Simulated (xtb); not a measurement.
**SiAsH5: frequency calculation (part 1 of 2)**

System: SiAsH5 (AsH2(SiH3)).
Method: GFN2-xTB, ALPB solvent ch2cl2 (xtb 6.7.1 later snapshot).

The geometry was optimised with GFN2-xTB/ALPB(ch2cl2).

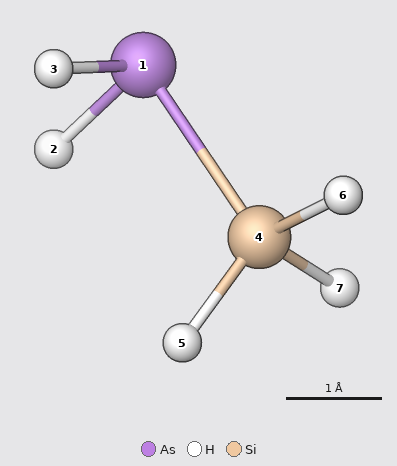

Figure 1. The input geometry (ball-and-stick view, seen at an oblique angle; atoms are numbered from 1 in the order of the input).

The input (input.xyz):
```
7
AsH2(SiH3)
As     0.600751     1.001396     1.043480
H      1.786590     1.041103     0.120800
H     -0.062225     2.060494     0.208104
Si    -0.403406    -0.718450    -0.155476
H     -0.400979    -0.536086    -1.613203
H     -1.804340    -0.861910     0.266752
H      0.283600    -1.986547     0.129532
```

File input.inp:
```
$hess
   modify mass: 2,2.0141
   modify mass: 3,2.0141
   modify mass: 5,2.0141
   modify mass: 6,2.0141
   modify mass: 7,2.0141
$end
```

Launched with:
```bash
xtb input.xyz --gfn2 --alpb ch2cl2 --hess -c 0 -I input.inp --parallel 1 > xtb.out 2> xtb.err
```

Output:
```
* xtb version 6.7.1
   ID    Z sym.   atoms
    1   33 As     1
    2    1 H      2, 3, 5-7
    3   14 Si     4
mass of atom  2  changed to 2.0141000000000000
mass of atom  3  changed to 2.0141000000000000
mass of atom  5  changed to 2.0141000000000000
mass of atom  6  changed to 2.0141000000000000
mass of atom  7  changed to 2.0141000000000000

           -------------------------------------------------
          |                Calculation Setup                |
           -------------------------------------------------

          program call               : xtb input.xyz --gfn2 --alpb ch2cl2 --hess -c 0 -I input.inp --parallel 1
          coordinate file            : input.xyz
          omp threads                :                     1

           -------------------------------------------------
          |                 G F N 2 - x T B                 |
           -------------------------------------------------

      * Hamiltonian:
        H0-scaling (s, p, d)           1.850000    2.230000    2.230000
        zeta-weighting                 0.500000
      * Dispersion:
        s8                             2.700000
        a1                             0.520000
        a2                             5.000000
        s9                             5.000000
      * Repulsion:
        kExp                           1.500000    1.000000
        rExp                           1.000000
      * Coulomb:
        alpha                          2.000000
        third order                    shell-resolved
        anisotropic                    true
        a3                             3.000000
        a5                             4.000000
        cn-shift                       1.200000
        cn-exp                         4.000000
        max-rad                        5.000000

      * Solvation model:               ALPB
        Solvent                        ch2cl2
        Parameter file                 internal GFN2-xTB/ALPB
        Dielectric constant                8.9300E+00
        Reference state                gsolv [1 M gas/solution]
        Free energy shift                  4.1487E-03 Eh       2.6033E+00 kcal/mol
        Temperature                        2.9815E+02 K
        Density                            1.3300E+00 kg/L
        Solvent mass                       8.4930E+01 g/mol
        Interaction kernel             P16
        Born radius scaling (c1)           1.5691E+00
        Born radii integrator          GBOBC
        Born offset                        0.0000E+00 a0       0.0000E+00 AA
        H-bond correction              false
        Ion screening                  false
        Surface tension                    1.0000E-05 Eh       1.5569E+01 dyn/cm
        Grid points                               230 per atom

          ...................................................
          :                      SETUP                      :
          :.................................................:
          :  # basis functions                  25          :
          :  # atomic orbitals                  23          :
          :  # shells                           11          :
          :  # electrons                        14          :
          :  max. iterations                   250          :
          :  Hamiltonian                  GFN2-xTB          :
          :  restarted?                      false          :
          :  GBSA solvation                   true          :
          :  PC potential                    false          :
          :  electronic temp.          300.0000000     K    :
          :  accuracy                    1.0000000          :
          :  -> integral cutoff          0.2500000E+02      :
          :  -> integral neglect         0.1000000E-07      :
          :  -> SCF convergence          0.1000000E-05 Eh   :
          :  -> wf. convergence          0.1000000E-03 e    :
          :  Broyden damping             0.4000000          :
          :  net charge                          0          :
          :  unpaired electrons                  0          :
          ...................................................

 iter      E             dE          RMSdq      gap      omega  full diag
   1     -6.5665928 -0.656659E+01  0.107E+01    4.83       0.0  T
   2     -6.6681917 -0.101599E+00  0.458E+00    4.39       1.0  T
   3     -6.6838335 -0.156418E-01  0.244E+00    4.83       1.0  T
   4     -6.6847012 -0.867703E-03  0.739E-01    4.87       1.0  T
   5     -6.6846266  0.746480E-04  0.390E-01    4.85       1.0  T
   6     -6.6848665 -0.239892E-03  0.226E-01    4.85       1.0  T
   7     -6.6848783 -0.117953E-04  0.394E-02    4.85       1.0  T
   8     -6.6848797 -0.143557E-05  0.121E-02    4.85       3.1  T
   9     -6.6848798 -0.887400E-07  0.370E-03    4.85      10.2  T
  10     -6.6848798 -0.370709E-08  0.676E-04    4.85      55.9  T
  11     -6.6848798 -0.238473E-09  0.314E-04    4.85     120.4  T

   *** convergence criteria satisfied after 11 iterations ***

         #    Occupation            Energy/Eh            Energy/eV
      -------------------------------------------------------------
         1        2.0000           -0.7129989             -19.4017
         2        2.0000           -0.5830954             -15.8668
         3        2.0000           -0.4441796             -12.0867
         4        2.0000           -0.4349976             -11.8369
         5        2.0000           -0.4279518             -11.6452
         6        2.0000           -0.4165904             -11.3360
         7        2.0000           -0.3717253             -10.1152 (HOMO)
         8                         -0.1934094              -5.2629 (LUMO)
         9                         -0.1908268              -5.1927
        10                         -0.1709394              -4.6515
        11                         -0.1656542              -4.5077
        12                         -0.1138196              -3.0972
       ...                                ...                  ...
        23                          1.1417607              31.0689
      -------------------------------------------------------------
                  HL-Gap            0.1783159 Eh            4.8522 eV
             Fermi-level           -0.2825673 Eh           -7.6890 eV

 SCC (total)                   0 d,  0 h,  0 min,  0.005 sec
 SCC setup                      ...        0 min,  0.000 sec (  4.857%)
 Dispersion                     ...        0 min,  0.000 sec (  0.891%)
 classical contributions        ...        0 min,  0.000 sec (  0.179%)
 integral evaluation            ...        0 min,  0.001 sec ( 12.785%)
 iterations                     ...        0 min,  0.003 sec ( 56.042%)
 molecular gradient             ...        0 min,  0.001 sec ( 23.010%)
 printout                       ...        0 min,  0.000 sec (  1.959%)

         :::::::::::::::::::::::::::::::::::::::::::::::::::::
         ::                     SUMMARY                     ::
         :::::::::::::::::::::::::::::::::::::::::::::::::::::
         :: total energy              -6.643063843619 Eh    ::
         :: w/o Gsasa/hb/shift        -6.639799410879 Eh    ::
         :: gradient norm              0.000064785761 Eh/a0 ::
         :: HOMO-LUMO gap              4.852222320301 eV    ::
         ::.................................................::
         :: SCC energy                -6.684879002067 Eh    ::
         :: -> isotropic ES            0.010092178273 Eh    ::
         :: -> anisotropic ES          0.001439334058 Eh    ::
         :: -> anisotropic XC          0.003348049088 Eh    ::
         :: -> dispersion             -0.003797923564 Eh    ::
         :: -> Gsolv                  -0.003339739200 Eh    ::
         ::    -> Gelec               -0.000075306460 Eh    ::
         ::    -> Gsasa               -0.007413130101 Eh    ::
         ::    -> Ghb                  0.000000000000 Eh    ::
         ::    -> Gshift               0.004148697361 Eh    ::
         :: repulsion energy           0.041815158447 Eh    ::
         :: add. restraining           0.000000000000 Eh    ::
         :: total charge              -0.000000000000 e     ::
         :::::::::::::::::::::::::::::::::::::::::::::::::::::

           -------------------------------------------------
          |                Numerical Hessian                |
           -------------------------------------------------
step length          :   0.00500
SCC accuracy         :   0.30000
Hessian scale factor :   1.00000
frozen atoms in %    :   0.00000    0
RMS gradient         :   0.00006
estimated CPU  time      0.00 min

writing file <hessian>, containing the non-mass-weighted Hessian matrix in atomic units (Eₕ/Bohr²).

 projected vibrational frequencies (cm⁻¹)
eigval :       -0.00    -0.00    -0.00    -0.00     0.00     0.00
eigval :       68.41   305.35   309.84   359.28   470.19   490.65
eigval :      565.82   571.24   577.92   716.50  1348.55  1352.64
eigval :     1562.64  1576.00  1580.27
           -------------------------------------------------
          |                Property Printout                |
           -------------------------------------------------

    * Orbital Energies and Occupations
```

The xtb run behind this (7 atoms in its input) took 0.16 s of wall time on one thread of Arm Neoverse N1. The host was shared with other jobs.
